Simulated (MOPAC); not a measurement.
SiN$_{2}$H$_{5}$Cl: geometry relaxation (part 1 of 3)

- system: SiN$_{2}$H$_{5}$Cl, SMILES N[SiH](N)Cl
- method: PM6-D3, closed shell, dispersion D3 (MOPAC 23.2.5)

The atoms were displaced at random from an optimised geometry.

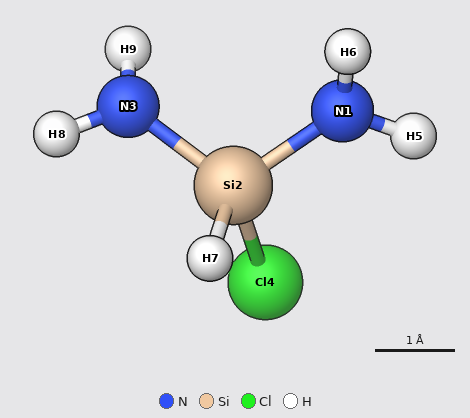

Figure 1. The input geometry (ball-and-stick view, seen at a tilt; atoms are numbered from 1 in the order of the input). Bond lengths as drawn: Cl–Si 2.08 Å, H–N 1.00 to 1.02 Å, H–Si 1.48 Å and N–Si 1.69 Å.

## Input file (clh5n2si.mop)
```
PM6-D3 PRECISE BONDS CYCLES=300 DISP GNORM=0.02 THREADS=1 AUX(PRECISION=6)
job ClH5N2Si
N[SiH](N)Cl
N     -0.495793 1     1.292078 1    -0.398382 1
Si     0.362261 1    -0.161767 1    -0.325579 1
N      0.054552 1    -0.906587 1     1.154759 1
Cl    -0.314528 1    -1.180065 1    -2.005863 1
H     -0.810488 1     1.698301 1    -1.263782 1
H     -0.417331 1     1.982882 1     0.342320 1
H      1.830472 1    -0.115935 1    -0.486207 1
H      0.683228 1    -1.607640 1     1.496919 1
H     -0.888713 1    -1.019767 1     1.478418 1
```

Hardware: 1 thread of Arm Neoverse N1, 90 GiB of memory available, shared host.

Run as:
```bash
mopac clh5n2si.mop
```

## Log
```
MOPAC v23.2.5
PM6-D3 CALCULATION RESULTS

 *  PM6-D3     - CORRECT DISPERSION USING D3 METHOD
 *  PRECISE    - TIGHTER CRITERIA TO BE USED
 *  THREADS=1  - MULTI-THREADING NOT USED
 *  CYCLES=    - DO A MAXIMUM OF 300 STEPS
 *  GNORM      - EXIT WHEN GRADIENT NORM DROPS BELOW 0.020
 *  AUX        - OUTPUT AUXILIARY INFORMATION
 *  DISP       - PRINT DISPERSION AND HYDROGEN BOND ENERGIES
 *  BONDS      - FINAL BOND-ORDER MATRIX TO BE PRINTED
PM6-D3 PRECISE BONDS CYCLES=300 DISP GNORM=0.02 THREADS=1 AUX(PRECISION=6)
 job ClH5N2Si
 N[SiH](N)Cl
   ATOM   CHEMICAL          X               Y               Z
  NUMBER   SYMBOL      (ANGSTROMS)     (ANGSTROMS)     (ANGSTROMS)

     1       N         -0.49579300  *   1.29207800  *  -0.39838200  *
     2      Si          0.36226100  *  -0.16176700  *  -0.32557900  *
     3       N          0.05455200  *  -0.90658700  *   1.15475900  *
     4      Cl         -0.31452800  *  -1.18006500  *  -2.00586300  *
     5       H         -0.81048800  *   1.69830100  *  -1.26378200  *
     6       H         -0.41733100  *   1.98288200  *   0.34232000  *
     7       H          1.83047200  *  -0.11593500  *  -0.48620700  *
     8       H          0.68322800  *  -1.60764000  *   1.49691900  *
     9       H         -0.88871300  *  -1.01976700  *   1.47841800  *

          CARTESIAN COORDINATES

    NO.       ATOM           X           Y           Z

     1         N         -0.4958      1.2921     -0.3984
     2        Si          0.3623     -0.1618     -0.3256
     3         N          0.0546     -0.9066      1.1548
     4        Cl         -0.3145     -1.1801     -2.0059
     5         H         -0.8105      1.6983     -1.2638
     6         H         -0.4173      1.9829      0.3423
     7         H          1.8305     -0.1159     -0.4862
     8         H          0.6832     -1.6076      1.4969
     9         H         -0.8887     -1.0198      1.4784

           Empirical Formula: H5 N2 Si Cl  =     9 atoms

      MOLECULAR POINT GROUP   :   C1

      RHF CALCULATION, NO. OF DOUBLY OCCUPIED LEVELS = 13

          Geometry optimization using EF

          DIAGONAL MATRIX USED AS START HESSIAN
```

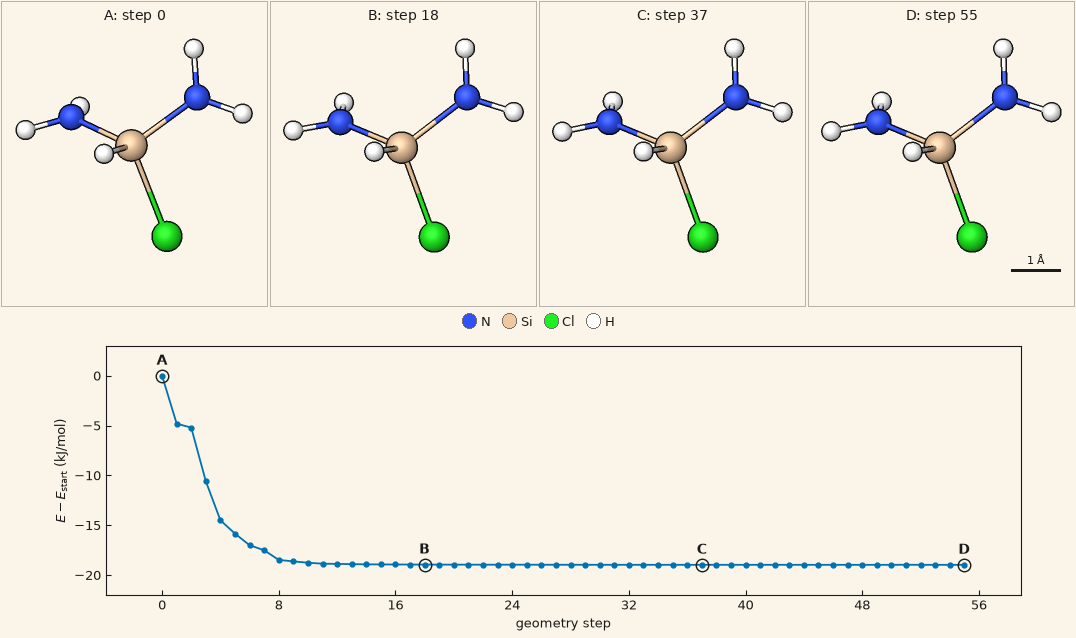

Figure 2. Frames of the relaxation (ball-and-stick view, seen at a tilt) above the curves, on which the letters mark them (steps are counted from 0).

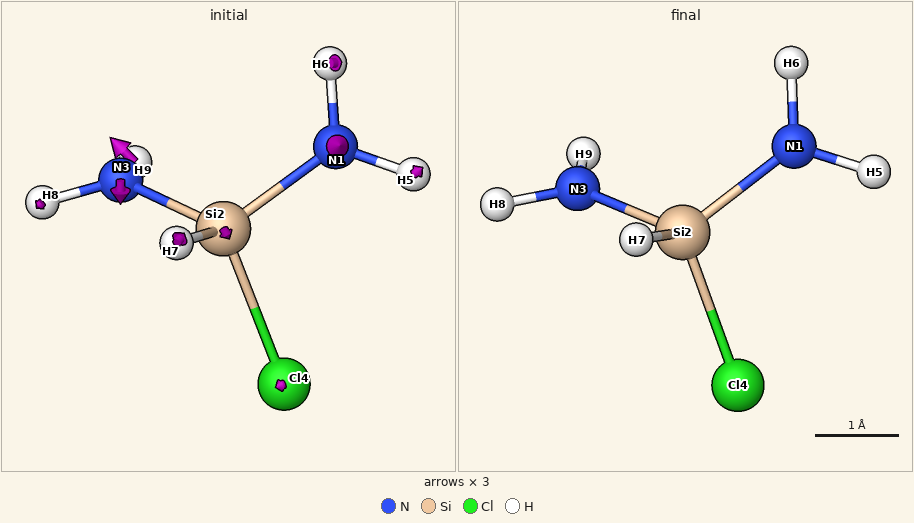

Figure 3. Before (left) and after (right) the relaxation, at one scale (ball-and-stick view, seen at a tilt). The pink arrows give the displacements, magnified 3 times. After 55 geometry steps the energy has fallen by 19.0 kJ/mol. The largest force component goes from 1.5 to 0.00017 eV/Å. The atom that moves furthest after the best rigid fit is H9 (0.15 Å). Largest moves by element: H 0.15 Å, N 0.14 Å, Si 0.06 Å, Cl 0.05 Å. Distances before and after: Si2–Cl4 2.078 → 2.019 Å, Si2–H7 1.478 → 1.441 Å, N1–Si2 1.690 → 1.704 Å, N3–H8 1.002 → 1.015 Å. Among the angles that change: Si2–N3–H9 120.3° → 127.7°, N1–Si2–H7 118.2° → 110.9°, Si2–N1–H6 121.0° → 125.6°. (Atoms are counted from 1 in the order of the input.)

```
 CYCLE:     1 TIME:   0.016 TIME LEFT:  2.00D  GRAD.:    54.243 HEAT: -74.50216
 CYCLE:     2 TIME:   0.008 TIME LEFT:  2.00D  GRAD.:    54.023 HEAT: -75.65005
 CYCLE:     3 TIME:   0.008 TIME LEFT:  2.00D  GRAD.:    75.938 HEAT: -75.74633
 CYCLE:     4 TIME:   0.004 TIME LEFT:  2.00D  GRAD.:    55.230 HEAT: -77.03311
 CYCLE:     5 TIME:   0.012 TIME LEFT:  2.00D  GRAD.:    23.065 HEAT: -77.96834
 CYCLE:     6 TIME:   0.004 TIME LEFT:  2.00D  GRAD.:    25.793 HEAT: -78.28773
 CYCLE:     7 TIME:   0.008 TIME LEFT:  2.00D  GRAD.:    24.417 HEAT: -78.56493
 CYCLE:     8 TIME:   0.004 TIME LEFT:  2.00D  GRAD.:    23.143 HEAT: -78.68674
 CYCLE:     9 TIME:   0.004 TIME LEFT:  2.00D  GRAD.:     7.063 HEAT: -78.91777
 CYCLE:    10 TIME:   0.004 TIME LEFT:  2.00D  GRAD.:     5.253 HEAT: -78.95274
 CYCLE:    11 TIME:   0.008 TIME LEFT:  2.00D  GRAD.:     3.534 HEAT: -78.98532
 CYCLE:    12 TIME:   0.004 TIME LEFT:  2.00D  GRAD.:     2.125 HEAT: -79.00779
 CYCLE:    13 TIME:   0.004 TIME LEFT:  2.00D  GRAD.:     1.680 HEAT: -79.01365
 CYCLE:    14 TIME:   0.008 TIME LEFT:  2.00D  GRAD.:     1.447 HEAT: -79.01854
 CYCLE:    15 TIME:   0.004 TIME LEFT:  2.00D  GRAD.:     1.188 HEAT: -79.02408
 CYCLE:    16 TIME:   0.008 TIME LEFT:  2.00D  GRAD.:     0.854 HEAT: -79.02613
 CYCLE:    17 TIME:   0.004 TIME LEFT:  2.00D  GRAD.:     0.687 HEAT: -79.02756
 CYCLE:    18 TIME:   0.004 TIME LEFT:  2.00D  GRAD.:     0.680 HEAT: -79.02862
 CYCLE:    19 TIME:   0.004 TIME LEFT:  2.00D  GRAD.:     0.605 HEAT: -79.02962
 CYCLE:    20 TIME:   0.008 TIME LEFT:  2.00D  GRAD.:     0.490 HEAT: -79.03046
 CYCLE:    21 TIME:   0.004 TIME LEFT:  2.00D  GRAD.:     0.466 HEAT: -79.03122
 CYCLE:    22 TIME:   0.008 TIME LEFT:  2.00D  GRAD.:     0.452 HEAT: -79.03179
 CYCLE:    23 TIME:   0.004 TIME LEFT:  2.00D  GRAD.:     0.357 HEAT: -79.03213
 CYCLE:    24 TIME:   0.004 TIME LEFT:  2.00D  GRAD.:     0.285 HEAT: -79.03235
 CYCLE:    25 TIME:   0.004 TIME LEFT:  2.00D  GRAD.:     0.315 HEAT: -79.03259
 CYCLE:    26 TIME:   0.008 TIME LEFT:  2.00D  GRAD.:     0.407 HEAT: -79.03292
 CYCLE:    27 TIME:   0.004 TIME LEFT:  2.00D  GRAD.:     0.440 HEAT: -79.03333
 CYCLE:    28 TIME:   0.004 TIME LEFT:  2.00D  GRAD.:     0.355 HEAT: -79.03383
 CYCLE:    29 TIME:   0.008 TIME LEFT:  2.00D  GRAD.:     0.290 HEAT: -79.03411
 CYCLE:    30 TIME:   0.004 TIME LEFT:  2.00D  GRAD.:     0.363 HEAT: -79.03465
 CYCLE:    31 TIME:   0.004 TIME LEFT:  2.00D  GRAD.:     0.300 HEAT: -79.03484
 CYCLE:    32 TIME:   0.008 TIME LEFT:  2.00D  GRAD.:     0.163 HEAT: -79.03503
 CYCLE:    33 TIME:   0.004 TIME LEFT:  2.00D  GRAD.:     0.121 HEAT: -79.03508
 CYCLE:    34 TIME:   0.004 TIME LEFT:  2.00D  GRAD.:     0.117 HEAT: -79.03513
 CYCLE:    35 TIME:   0.008 TIME LEFT:  2.00D  GRAD.:     0.124 HEAT: -79.03517
 CYCLE:    36 TIME:   0.004 TIME LEFT:  2.00D  GRAD.:     0.134 HEAT: -79.03526
 CYCLE:    37 TIME:   0.004 TIME LEFT:  2.00D  GRAD.:     0.073 HEAT: -79.03530
 CYCLE:    38 TIME:   0.008 TIME LEFT:  2.00D  GRAD.:     0.034 HEAT: -79.03531
 CYCLE:    39 TIME:   0.004 TIME LEFT:  2.00D  GRAD.:     0.028 HEAT: -79.03531
 CYCLE:    40 TIME:   0.004 TIME LEFT:  2.00D  GRAD.:     0.026 HEAT: -79.03531
 CYCLE:    41 TIME:   0.004 TIME LEFT:  2.00D  GRAD.:     0.027 HEAT: -79.03531
 CYCLE:    42 TIME:   0.004 TIME LEFT:  2.00D  GRAD.:     0.028 HEAT: -79.03532
 CYCLE:    43 TIME:   0.004 TIME LEFT:  2.00D  GRAD.:     0.036 HEAT: -79.03532
 CYCLE:    44 TIME:   0.008 TIME LEFT:  2.00D  GRAD.:     0.093 HEAT: -79.03533
 CYCLE:    45 TIME:   0.004 TIME LEFT:  2.00D  GRAD.:     0.070 HEAT: -79.03534
 CYCLE:    46 TIME:   0.004 TIME LEFT:  2.00D  GRAD.:     0.051 HEAT: -79.03540
 CYCLE:    47 TIME:   0.008 TIME LEFT:  2.00D  GRAD.:     0.050 HEAT: -79.03543
 CYCLE:    48 TIME:   0.004 TIME LEFT:  2.00D  GRAD.:     0.075 HEAT: -79.03549
 CYCLE:    49 TIME:   0.004 TIME LEFT:  2.00D  GRAD.:     0.038 HEAT: -79.03549
 CYCLE:    50 TIME:   0.004 TIME LEFT:  2.00D  GRAD.:     0.041 HEAT: -79.03550
 CYCLE:    51 TIME:   0.008 TIME LEFT:  2.00D  GRAD.:     0.039 HEAT: -79.03550
 CYCLE:    52 TIME:   0.004 TIME LEFT:  2.00D  GRAD.:     0.877 HEAT: -79.03360
 CYCLE:    53 TIME:   0.008 TIME LEFT:  2.00D  GRAD.:     0.041 HEAT: -79.03554
 CYCLE:    54 TIME:   0.004 TIME LEFT:  2.00D  GRAD.:     0.023 HEAT: -79.03554
 CYCLE:    55 TIME:   0.004 TIME LEFT:  2.00D  GRAD.:     0.022 HEAT: -79.03555
 CYCLE:    56 TIME:   0.008 TIME LEFT:  2.00D  GRAD.:     0.007 HEAT: -79.03555

     GRADIENT =  0.00685 IS LESS THAN CUTOFF =  0.02000

 -------------------------------------------------------------------------------
 PM6-D3 PRECISE BONDS CYCLES=300 DISP GNORM=0.02 THREADS=1 AUX(PRECISION=6)
 job ClH5N2Si
 N[SiH](N)Cl

     GEOMETRY OPTIMISED USING EIGENVECTOR FOLLOWING (EF).
     SCF FIELD WAS ACHIEVED

                              PM6-D3 CALCULATION

          FINAL HEAT OF FORMATION =        -79.03555 KCAL/MOL =    -330.68475 KJ/MOL

          TOTAL ENERGY            =     -17477.20385 KCAL/MOL = ELECTRONIC ENERGY + CORE-CORE REPULSION
          ENERGY OF ATOMS         =      17399.86947 KCAL/MOL
                              SUM =        -77.33438 KCAL/MOL
          DISPERSION ENERGY       =         -1.60943 KCAL/MOL
          H-BOND ENERGY           =         -0.09175 KCAL/MOL
                              SUM =        -79.03555 KCAL/MOL = FINAL HEAT OF FORMATION

          TOTAL ENERGY            =       -757.88329 EV
          ELECTRONIC ENERGY       =      -2204.71270 EV
          CORE-CORE REPULSION     =       1446.82941 EV
          COSMO AREA              =        118.15 SQUARE ANGSTROMS
          COSMO VOLUME            =        106.18 CUBIC ANGSTROMS

          GRADIENT NORM           =          0.00685          =       0.00228 PER ATOM
          IONIZATION POTENTIAL    =          9.990720 EV
          HOMO LUMO ENERGIES (EV) =         -9.991  0.763
          NO. OF FILLED LEVELS    =         13
          MOLECULAR WEIGHT        =         96.5914         POINT GROUP:  C1

          MOLECULAR DIMENSIONS (Angstroms)

            Atom       Atom       Distance
            H     8    H     5     4.63418
            H     6   Cl     4     3.83107
            H     7    H     9     3.15596

          SCF CALCULATIONS        =         59

          WALL-CLOCK TIME         =      0.316 SECONDS
          COMPUTATION TIME        =      0.317 SECONDS

   ATOM   CHEMICAL          X               Y               Z
  NUMBER   SYMBOL      (ANGSTROMS)     (ANGSTROMS)     (ANGSTROMS)

     1       N         -0.41955246  *   1.36514817  *  -0.42300021  *
     2      Si          0.32275673  *  -0.16710367  *  -0.35385250  *
     3       N          0.03486632  *  -0.97984801  *   1.11260610  *
     4      Cl         -0.29226472  *  -1.19789498  *  -1.97754990  *
     5       H         -0.85723437  *   1.75318815  *  -1.24802152  *
     6       H         -0.52500430  *   2.00226737  *   0.35285645  *
     7       H          1.75548795  *  -0.05055546  *  -0.46160750  *
     8       H          0.70991247  *  -1.62472470  *   1.51048673  *
     9       H         -0.82032885  *  -1.00770477  *   1.64419506  *

                             CARTESIAN COORDINATES

   1    N       -0.419552463     1.365148169    -0.423000211
   2   Si        0.322756732    -0.167103672    -0.353852497
   3    N        0.034866324    -0.979848012     1.112606101
   4   Cl       -0.292264716    -1.197894976    -1.977549900
   5    H       -0.857234369     1.753188153    -1.248021522
   6    H       -0.525004299     2.002267374     0.352856449
   7    H        1.755487954    -0.050555465    -0.461607505
   8    H        0.709912469    -1.624724697     1.510486730
   9    H       -0.820328854    -1.007704771     1.644195057

           Empirical Formula: H5 N2 Si Cl  =     9 atoms

      MOLECULAR POINT GROUP   :   C1

                  EIGENVALUES
 -30.74646 -30.38589 -25.66572 -18.10357 -17.02101 -16.77732 -14.17630 -13.31478
 -12.26133 -11.48878 -10.79014 -10.30403  -9.99072   0.76265   0.85053   1.13451
   1.37483   2.13931   2.32531   2.99391   3.53436   5.27250   6.10899   6.27290
   6.81931   6.98693  89.79364  89.84321  89.86733  90.05015  90.05206

              NET ATOMIC CHARGES AND DIPOLE CONTRIBUTIONS

  ATOM NO.   TYPE          CHARGE      No. of ELECS.   s-Pop       p-Pop       d-Pop
    1          N          -0.566081        5.5661     1.47147     4.09461
    2         Si           0.285784        3.7142     1.02704     1.41787     1.26930
    3          N          -0.552597        5.5526     1.47331     4.07929
    4         Cl          -0.184981        7.1850     1.99170     5.19094     0.00234
    5          H           0.248244        0.7518     0.75176
    6          H           0.242916        0.7571     0.75708
    7          H           0.035631        0.9644     0.96437
    8          H           0.250938        0.7491     0.74906
    9          H           0.240145        0.7599     0.75986
 DIPOLE           X         Y         Z       TOTAL
 POINT-CHG.     0.326     1.021     2.030     2.296
 HYBRID        -1.295     0.051     0.434     1.366
 SUM           -0.968     1.072     2.464     2.857

          ATOMIC ORBITAL ELECTRON POPULATIONS

     Atom    s        px        py        pz      x^2-y^2     xz        z^2       yz        xy
    1  N   1.47147   1.58727   1.31665   1.19069
    2 Si   1.02704   0.58779   0.42923   0.40085   0.38346   0.11010   0.34193   0.24053   0.19328
    3  N   1.47331   1.22420   1.47970   1.37538
    4 Cl   1.99170   1.83893   1.75667   1.59534   0.00030   0.00038   0.00064   0.00080   0.00022
    5  H   0.75176
    6  H   0.75708
    7  H   0.96437
    8  H   0.74906
    9  H   0.75986

          BONDING CONTRIBUTION OF EACH M.O.

  1.5029  1.5414  0.1234  1.7298  2.0641  2.0387  1.8501  1.6190  1.3355  0.6618
  0.9998  0.9703  1.0181 -0.6165 -0.6327 -1.6822 -0.4420 -1.0792 -1.0708 -1.3910
 -1.5593 -1.9092 -1.7681 -1.6841 -1.8223 -1.7898 -0.0041 -0.0019 -0.0013 -0.0003
 -0.0002

            (VALENCIES)   BOND ORDERS

     1  N     (3.193)     2 Si 1.348     6  H 0.903     5  H 0.899     4 Cl 0.019     3  N 0.010

     2 Si     (5.008)     3  N 1.362     1  N 1.348     4 Cl 1.219     7  H 0.954     8  H 0.036     5  H 0.032
                          9  H 0.029     6  H 0.028

     3  N     (3.210)     2 Si 1.362     9  H 0.907     8  H 0.894     4 Cl 0.023     1  N 0.010

     4 Cl     (1.287)     2 Si 1.219     3  N 0.023     1  N 0.019     7  H 0.016

     5  H     (0.938)     1  N 0.899     2 Si 0.032

     6  H     (0.941)     1  N 0.903     2 Si 0.028

     7  H     (0.999)     2 Si 0.954     4 Cl 0.016

     8  H     (0.937)     3  N 0.894     2 Si 0.036

     9  H     (0.942)     3  N 0.907     2 Si 0.029

 *                    *
 * JOB ENDED NORMALLY *
 *                    *

 TOTAL JOB TIME:             0.32 SECONDS

 == MOPAC DONE ==
```

## Trajectory as extended XYZ (Å, eV, eV/Å), 51 of the 56 frames kept, from step=0 to step=55
```
9
Properties=species:S:1:pos:R:3:forces:R:3 step=0 energy=-3.23072
N    -0.4958    1.2921   -0.3984    0.5462   0.7225   0.0708
Si    0.3623   -0.1618   -0.3256    0.5309  -0.6453  -1.4597
N     0.0546   -0.9066    1.1548   -0.1354  -0.3401  -0.2115
Cl   -0.3145   -1.1801   -2.0059    0.2626   0.2213   0.6027
H    -0.8105    1.6983   -1.2638   -0.2673   0.1691  -0.0268
H    -0.4173    1.9829    0.3423   -0.3256   0.0795  -0.1050
H     1.8305   -0.1159   -0.4862   -0.6051   0.1628   0.1525
H     0.6832   -1.6076    1.4969    0.0916  -0.2674   0.4631
H    -0.8887   -1.0198    1.4784   -0.0980  -0.1024   0.5139
9
Properties=species:S:1:pos:R:3:forces:R:3 step=1 energy=-3.28050
N    -0.4966    1.3118   -0.3861    0.7881  -0.4778  -0.7103
Si    0.3641   -0.1777   -0.3830   -0.1713   0.0887   1.3644
N     0.0441   -0.9190    1.1508    0.3027  -0.0558  -1.0860
Cl   -0.3033   -1.1706   -1.9710   -0.0821  -0.3386  -0.4256
H    -0.8180    1.7027   -1.2633   -0.2118   0.2241   0.1763
H    -0.4276    1.9844    0.3400   -0.2295   0.3859   0.2808
H     1.8179   -0.1076   -0.4713   -0.2923   0.1181  -0.0461
H     0.6832   -1.6155    1.5235   -0.1771   0.0773   0.1618
H    -0.8928   -1.0252    1.5041    0.0732  -0.0218   0.2847
9
Properties=species:S:1:pos:R:3:forces:R:3 step=2 energy=-3.28467
N    -0.4889    1.3150   -0.4074    0.9665  -0.1617   0.5185
Si    0.3629   -0.1808   -0.3601   -0.1007   0.9630  -0.6062
N     0.0473   -0.9255    1.0925   -0.5806  -1.5830   1.8052
Cl   -0.3036   -1.1700   -1.9572   -0.0527  -0.3325  -0.4164
H    -0.8274    1.7116   -1.2511   -0.3286   0.3332  -0.2826
H    -0.4379    1.9958    0.3543   -0.2351  -0.1591  -0.3215
H     1.8054   -0.0968   -0.4682   -0.1258   0.1039   0.0067
H     0.6829   -1.6175    1.5505   -0.3454   0.5787  -0.3514
H    -0.8926   -1.0292    1.5419    0.8025   0.2575  -0.3523
```
